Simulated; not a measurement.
# C5H12O (1-pentanol) at BLYP/6-31G(d) (spherical functions)

What is the vertical ionisation energy of C5H12O (1-pentanol) at BLYP/6-31G* (spherical functions)? 

The results are computed with an electronic-structure code.

42 further runs of the same task are left out: 42 set aside as unsound or not needed. Runs told in other sessions of the task aren't counted.

## Step 1: The structure to begin with

C5H12O: 18 atoms, total charge 0, spin state singlet. SMILES: `CCCCCO`. Geometry: relaxed at PBE0-D4/def2-TZVP. This is one conformer, not always the lowest.

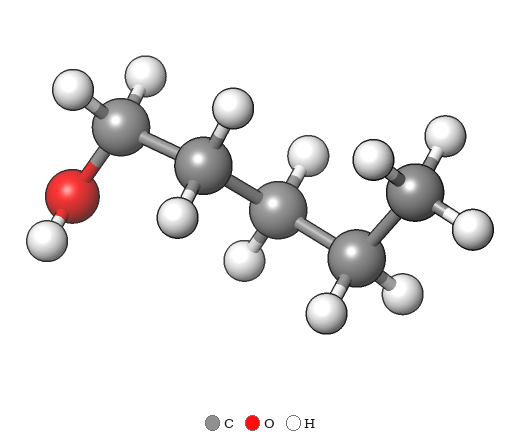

The structure, seen from a chosen angle (carbon grey, oxygen red, hydrogen white).

## Step 2: A single-point energy at BLYP/6-31G(d) (spherical functions)

Contents of molecule.yaml:

```yaml
crystal:
  periodic: [false, false, false]
  atoms:
    - {symbol: C, position_ang: [0.257070, -1.665810, 1.719650]}
    - {symbol: C, position_ang: [0.588090, -0.190830, 1.557800]}
    - {symbol: C, position_ang: [-0.228170, 0.516080, 0.484160]}
    - {symbol: C, position_ang: [0.009850, -0.004720, -0.924300]}
    - {symbol: C, position_ang: [-0.700970, 0.806760, -1.991060]}
    - {symbol: O, position_ang: [-0.283520, 2.156820, -2.040060]}
    - {symbol: H, position_ang: [0.823830, -2.111450, 2.540380]}
    - {symbol: H, position_ang: [-0.806160, -1.806530, 1.936360]}
    - {symbol: H, position_ang: [0.487770, -2.236820, 0.817100]}
    - {symbol: H, position_ang: [0.428760, 0.319330, 2.513390]}
    - {symbol: H, position_ang: [1.655030, -0.078060, 1.330270]}
    - {symbol: H, position_ang: [-0.003510, 1.586420, 0.501470]}
    - {symbol: H, position_ang: [-1.295920, 0.425180, 0.721560]}
    - {symbol: H, position_ang: [1.088230, -0.010360, -1.138480]}
    - {symbol: H, position_ang: [-0.320600, -1.045420, -1.013480]}
    - {symbol: H, position_ang: [-0.576870, 0.326450, -2.971460]}
    - {symbol: H, position_ang: [-1.773970, 0.840750, -1.781320]}
    - {symbol: H, position_ang: [0.651100, 2.172200, -2.262000]}
basis:
  gaussian:
    orbitals: 6-31G_st_-spherical.json
hamiltonian:
  xc: {name: BLYP}
accuracy: high
output:
  orbitals: {seedname: orbitals}
```

The basis set 6-31G* is read from a file made from the Basis Set Exchange's data (not shown).

On the command line:

```
$ dft run molecule.yaml --threads 1 --pin off --max-ram 3480MiB --events-out events.jsonl --progress --plain --runs-dir runs
```

Log:

```text
Warning: RAYON_NUM_THREADS=1 ignored (pool sized by the plan → 1); use --threads N
Functional definition: BLYP
  name "BLYP"
  parameter beta = 0.0042
  parameter a = 0.04918
  parameter b = 0.132
  parameter c = 0.2533
  parameter d = 0.349
  exchange = b88_x(beta = beta)
  correlation = lyp_c(a = a, b = b, c = c, d = d)
2820 factors; integrals over basis functions are off by at most 8.7e-9 eV
mean field evaluation 1: about -7407.6861 eV, gradient 8.1e1 eV
mean field evaluation 2: about -7385.3348 eV, gradient 1.3e2 eV
mean field evaluation 4: about -7423.3618 eV, gradient 7.8e0 eV
mean field evaluation 8: about -7423.4616 eV, gradient 1.0e-1 eV
mean field evaluation 16: about -7423.4616 eV, gradient 1.5e-5 eV
mean field -7423.46164035 eV, -272.8071834798 hartree, gradient 6.1e-8 eV, S^2 0.000000; 0 other end points of the search recorded, 0 dependent functions left out
reference -7423.46169929 eV, -272.8071856458 hartree; 25, 25 occupied and 83, 83 virtual orbitals, 2820 factors
Total energy: -7423.46169929 eV, -272.8071856458 hartree
```

Wall time 12 s (1 thread of Arm Neoverse V2, shared host); peak memory 0.37 GiB.

## Step 3: The doublet cation

Contents of input.yaml:

```yaml
crystal:
  periodic: [false, false, false]
  atoms:
    - {symbol: C, position_ang: [0.257070, -1.665810, 1.719650]}
    - {symbol: C, position_ang: [0.588090, -0.190830, 1.557800]}
    - {symbol: C, position_ang: [-0.228170, 0.516080, 0.484160]}
    - {symbol: C, position_ang: [0.009850, -0.004720, -0.924300]}
    - {symbol: C, position_ang: [-0.700970, 0.806760, -1.991060]}
    - {symbol: O, position_ang: [-0.283520, 2.156820, -2.040060]}
    - {symbol: H, position_ang: [0.823830, -2.111450, 2.540380]}
    - {symbol: H, position_ang: [-0.806160, -1.806530, 1.936360]}
    - {symbol: H, position_ang: [0.487770, -2.236820, 0.817100]}
    - {symbol: H, position_ang: [0.428760, 0.319330, 2.513390]}
    - {symbol: H, position_ang: [1.655030, -0.078060, 1.330270]}
    - {symbol: H, position_ang: [-0.003510, 1.586420, 0.501470]}
    - {symbol: H, position_ang: [-1.295920, 0.425180, 0.721560]}
    - {symbol: H, position_ang: [1.088230, -0.010360, -1.138480]}
    - {symbol: H, position_ang: [-0.320600, -1.045420, -1.013480]}
    - {symbol: H, position_ang: [-0.576870, 0.326450, -2.971460]}
    - {symbol: H, position_ang: [-1.773970, 0.840750, -1.781320]}
    - {symbol: H, position_ang: [0.651100, 2.172200, -2.262000]}
basis:
  gaussian:
    orbitals: 6-31G_st_-spherical.json
total_charge: 1
magnetization:
  spin_polarized: true
  initial_magnetization: 1
hamiltonian:
  xc: {name: BLYP}
accuracy: high
output: {orbitals: {seedname: orbitals}}
```

The basis set 6-31G* is read from a file made from the Basis Set Exchange's data (not shown).

On the command line:

```
$ dft run input.yaml --threads 1 --pin off --max-ram 3480MiB --events-out events.jsonl --progress --plain --runs-dir runs
```

Log:

```text
Warning: RAYON_NUM_THREADS=1 ignored (pool sized by the plan → 1); use --threads N
Functional definition: BLYP
  name "BLYP"
  parameter beta = 0.0042
  parameter a = 0.04918
  parameter b = 0.132
  parameter c = 0.2533
  parameter d = 0.349
  exchange = b88_x(beta = beta)
  correlation = lyp_c(a = a, b = b, c = c, d = d)
2819 factors; integrals over basis functions are off by at most 8.7e-9 eV
mean field evaluation 1: about -7392.4667 eV, gradient 6.5e1 eV
mean field evaluation 2: about -7287.0221 eV, gradient 1.3e2 eV
mean field evaluation 4: about -7411.5729 eV, gradient 2.6e1 eV
mean field evaluation 8: about -7414.3917 eV, gradient 2.1e0 eV
mean field evaluation 16: about -7414.4036 eV, gradient 1.8e-2 eV
mean field evaluation 32: about -7414.4036 eV, gradient 4.0e-8 eV
mean field evaluation 64: about -7414.3139 eV, gradient 6.2e-1 eV
mean field -7414.40360529 eV, -272.4743068313 hartree, gradient 4.0e-8 eV, S^2 0.751345; 8 other end points of the search recorded, 0 dependent functions left out
reference -7414.40365842 eV, -272.4743087836 hartree; 25, 24 occupied and 83, 84 virtual orbitals, 2819 factors
Total energy: -7414.40365842 eV, -272.4743087836 hartree
```

It took 33 s on 1 thread of Arm Neoverse V2, shared host; peak memory 0.48 GiB.

## Step 4: Results

At BLYP/6-31G* (spherical functions):

| quantity | value |
| --- | --- |
| singlet C5H12O: total energy | -272.80719 Eh |
| singlet C5H12O: HOMO energy | -5.52 eV |
| singlet C5H12O: LUMO energy | 1.43 eV |
| singlet C5H12O: HOMO–LUMO gap | 6.95 eV |
| doublet cation: total energy | -272.47431 Eh |
| doublet cation: HOMO energy (highest over α and β) | -12.29 eV |
| doublet cation: LUMO energy (lowest over α and β) | -12.09 eV |
| doublet cation: ⟨S²⟩ | 0.751 |
| vertical ionisation energy (to the doublet cation) | 9.058 eV |

**Reading.** Removing an electron at fixed nuclei costs 9.06 eV (874 kJ/mol). −ε(HOMO) before ionisation, 5.52 eV, is 3.54 eV below this ionisation energy.
